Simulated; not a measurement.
# Scatterers in a linear La chain, part 4 of 4

Wanted: T(E), conductance and thermopower of the chain with each of a few defects.

DFT PBE, plane waves, PAW; relaxation of a chain's period (the session's first sound run).

So far, conductance of the junction (G₀): step 4 (transmission, spin none, defect one atom moved sideways …) 3.94; step 7 (spin polarised, linear La chain, one La replaced by Hf, defect …) 2.68.

**9. A varied input: basis.xc_grid = 3 and scf.lower_state_search = "standard"**

This step: DFT PBE, plane waves, PAW; transmission of a junction in a chain; changed: basis.xc_grid = 3, scf.lower_state_search = "standard".

System of this step: linear La chain, one atom moved sideways, not relaxed. The cell holds 12 atoms: 12 La. Its edges and angles: a = 7.500 Å, b = 7.500 Å, c = 35.740 Å, α = 90.0°, β = 90.0°, γ = 90.0°. Regions: held atoms, 8 atoms (8 La); free atoms, 4 atoms (4 La). Vacuum lies along a and b. The structure's axis is c.

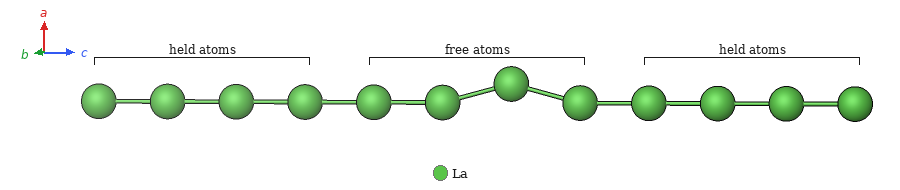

The cell of this step (lanthanum green).

The atoms of the transmission run (one atom moved sideways, not relaxed) are kept and the input is varied, to see whether the result depends on it. The ELF is not written this time.

Input file input.yaml:

```yaml
crystal:
  lattice:
    - [7.5, 0.0, 0.0]
    - [0.0, 7.5, 0.0]
    - [0.0, 0.0, 35.739522784]
  atoms:
    - { symbol: La, position: [0.5, 0.5, 0.0] }
    - { symbol: La, position: [0.5, 0.5, 0.083333333] }
    - { symbol: La, position: [0.5, 0.5, 0.166666667] }
    - { symbol: La, position: [0.5, 0.5, 0.25] }
    - { symbol: La, position: [0.5, 0.5, 0.333333333] }
    - { symbol: La, position: [0.5, 0.5, 0.416666667] }
    - { symbol: La, position: [0.606666667, 0.5, 0.5] }
    - { symbol: La, position: [0.5, 0.5, 0.583333333] }
    - { symbol: La, position: [0.5, 0.5, 0.666666667] }
    - { symbol: La, position: [0.5, 0.5, 0.75] }
    - { symbol: La, position: [0.5, 0.5, 0.833333333] }
    - { symbol: La, position: [0.5, 0.5, 0.916666667] }
kpoints:
  mp_grid: { grid: [1, 1, 4] }
scf:
  occupations: { method: fermi_dirac, width: 0.05 }
  lower_state_search: standard
hamiltonian:
  xc: pbe
output:
  transmission:
    e_range: [-2, 2]
    de: 0.035
    kmesh: [1, 1]
    reduced_basis: true
    leads: [[11, 0]]
  dos: { projected: true, e_range: [-4, 3] }
  write_potential: true
  write_density: true
  volumetric_format: npy
basis:
  xc_grid: 3
```

The run is started by

```console
dft run input.yaml --threads 4 --pin off --max-ram 8192MiB --backend cpu --events-out ev --progress --plain --runs-dir out
```

Numbers of over 12 decimals in the logs are rounded to 6 here.

What it wrote:

```text
[...]
Crystal: 12 atoms, lattice volume = 2010.348 Å³
Basis set: ecut = 420 eV, 39255 PW (Γ), exchange–correlation on 162×162×720 points (27 copies of the dense FFT grid, shifted against one another)
Bands: 80, of which v1, the nominal top of the filled ones, is band 66 counted from 1 (65 counted from 0)
Symmetry: 4 space group operations
[...]
k-points: 3 of 4
[...]
SCF iter   1: F=—  HF=-74976.157041 eV  |F-HF|=—  |Δ(HF+E_count)|=         —  Δρ=7.26e-3  dr2=1.97e1  ethr=1.77e-3  ⟨swp⟩=7.3  Hψ=1194  notcnv=0
[...]
SCF iter  11: F=-74975.990769 eV  HF=-74975.990769 eV  |F-HF|=1.36e-8  |Δ(HF+E_count)|=   6.80e-8  Δρ=7.80e-7  dr2=4.41e-8  ethr=7.58e-11  ⟨swp⟩=15.7  Hψ=845  notcnv=0
SCF 1 converged in 11 iterations: F = -74975.990769 eV  dr2 = 4.41e-8
[...]
transmission: 45 of 270 steps passed
transmission: 90 of 270 steps passed
[...]
transmission: 270 of 270 steps passed
[...]
SCF converged after 11 iterations
Free energy (F): -74975.990769 eV
[...]
Internal energy: -74975.773396 eV  (E = F + TS)
E sigma→0 (E₀):  -74975.882083 eV
Entropy (-TS):   -0.217373 eV (-18.114 meV/atom)
Fermi energy:    0.122934 eV
[...]
--- Band table (eV) ---
  k-point 0: bands = [... 62 lower, -0.1452, -0.1008, 0.0473, 0.0481, 0.2036, 0.2172, 0.3635, 0.3803, ... 10 higher]
  k-point 1: bands = [... 62 lower, -0.1196, -0.0984, 0.0152, 0.0743, 0.2099, 0.2281, 0.2968, 0.3492, ... 10 higher]
  k-point 2: bands = [... 62 lower, -0.0551, -0.0523, 0.0428, 0.0570, 0.1437, 0.1678, 0.3965, 0.4142, ... 10 higher]
--- Transmission ---
  basis      : 497 plane waves across, 45 finite elements along
  points     : 1, standing for a mesh of 1 x 1
[...]
filled         : 0.2 meV over the level at which it is neutral
    channels       : 4.000000e0 a spin
[...]
junction   : crystal 0 to crystal 0, 1.49 to 34.25 Å
    transmission   : 3.947042e0 a spin
[...]
conductance    : 5.4338e14 S/m² at 300 K (5.4354e14 on every other energy)
[...]
resistance     : 2.4958e-5 Ω µm² beyond half of each lead's own
```

The job ended after 1.8 min (4 threads of Arm Neoverse V1, shared host; peak memory 3 GiB; 6.5 min of CPU time).

This step gave:

- energy at zero smearing: -74975.8821 eV
- step of the lead's Hamiltonian: 1.3 meV
- conductance of the junction: 3.945 G₀

The transmission, one spin by energy, zero at the Fermi level:

```csv
energy (eV),"transmission, one spin"
-2.0000,0
-1.7550,0
-1.5100,0
-1.2650,0
-0.9850,0.882
-0.7400,1.47
-0.4950,3.33
-0.2500,3.84
-0.0050,3.95
0.1700,3.95
0.2400,3.93
0.4850,4.75
0.7650,5.29
1.0100,2.60
1.2550,1.00
1.5000,0.992
1.7450,2.24
1.9200,2.77
```

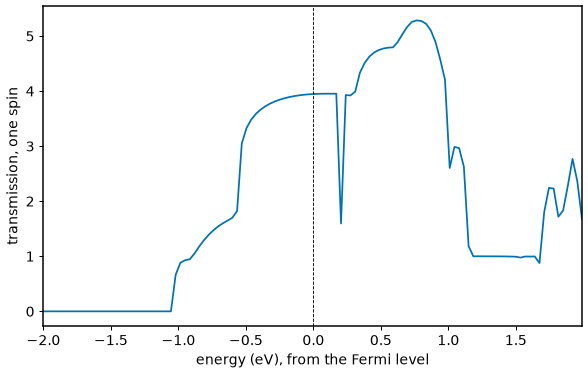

Transmission, one spin, plotted against energy.

Table of open channels of the lead, one spin by energy, zero at the Fermi level:

```csv
energy (eV),"open channels of the lead, one spin"
-1.195,0
-0.985,1
-0.810,3
-0.600,3
-0.390,4
-0.215,4
-0.005,4
0.205,2
0.415,5
0.590,5
0.800,6
1.010,3
1.185,1
1.395,1
1.605,1
1.815,3
```

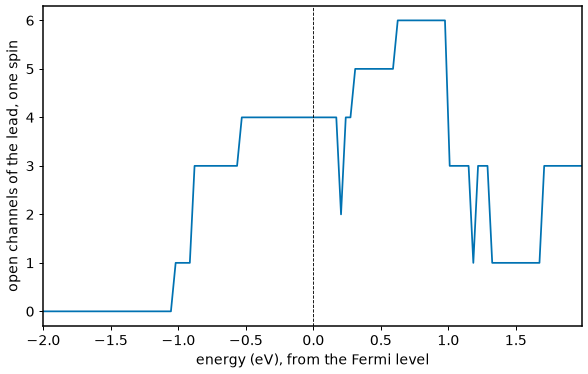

Open channels of the lead, one spin against energy.

It took 1.8 min against 1.7 min for the run it varies, and the conductance is 3.94 G₀ against 3.94 G₀.

The transmission at the energy nearest the Fermi level, one spin, channels at the energy nearest the Fermi level, one spin, step of the lead's Hamiltonian and conductance of the junction stay within 0.2 % plus 0.001 of the run it varies.

**10. Summary of results**

| Property | Result |
| --- | --- |
| conductance of the perfect wire | 4.00 G₀ |
| conductance, one atom moved sideways, not relaxed | 3.94 G₀ |
| thermopower, one atom moved sideways, not relaxed | -0.0371 μV/K |
| conductance, one La replaced by Hf | 2.68 G₀ |
| thermopower, one La replaced by Hf | -0.694 μV/K |

What this shows: The lowest conductance comes with one La replaced by Hf (2.68 G₀) and the highest with one atom moved sideways, not relaxed (3.94 G₀). With one atom moved sideways, not relaxed, 99 % of the conductance of that run's own lead (4.00 G₀) is left, so it scatters little at the Fermi level. With one La replaced by Hf, 67 % of the conductance of that run's own lead (4.00 G₀) is left. Transport is coherent and elastic here: the atoms are frozen, so scattering by vibrations plays no part. Spin-orbit coupling is left out, which matters for the bands of heavy atoms. No search over magnetic orders was made; another may lie lower. In 1 run the program finds the step of the lead's Hamiltonian too large, so longer leads may change the transmission. One term of the program's error estimate for a conductance, of a junction or of the perfect wire, reaches 15 % in this session. The lead's cell of one atom keeps the chain straight and evenly spaced; a zigzag or dimerised form may lie lower.

[Logs are printed without paths, hosts, clocks, repeated set-up lines and the standing remarks that a program may print on its own settings, such as how far it seeks lower states.]

[Hosts, paths, dates, database ids (printed as entryN), source tags and the programs' standing remarks are cut or masked in the printed files.]
